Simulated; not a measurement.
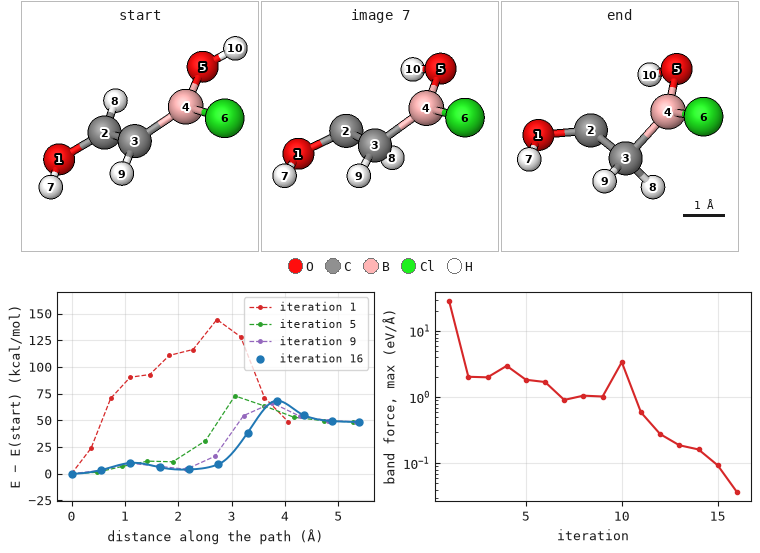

NEB run on C2H4BClO2. Images are numbered from 0 (start) to 10 (end). The plot follows the band through its iterations. A ball-and-stick model, seen from a free direction.

Theory: RKS PBE-D4/def2-SVP. Set-up: 9 movable images; climbing image; force threshold 0.05 eV/Å; iteration limit 57; starting path through a guess of the saddle point.

Q: How did the profile develop, and is the result final?

A: The run is converged, with reservations. The band converged in 16 iterations. The largest component of the band force went from 28 to 0.037 eV/Å. The climbing image converged on the top of the path. Its vibrational analysis gives one imaginary mode (1335i cm⁻¹), as a transition state must have. The first iteration put the highest image at 144.5 kcal/mol. Forward barrier 68.4 kcal/mol, backward barrier 19.9 kcal/mol, with image 7 at the top; the reaction energy is +48.6 kcal/mol. The profile has 2 maxima (images 2, 7) with a dip at image 4 (+4.0 kcal/mol), so the process runs in steps.

The run took 4.6 min on 2 threads of AMD EPYC 7R43 64-Core Processor (Zen 3), with other jobs on the host, peak memory 0.16 GiB.
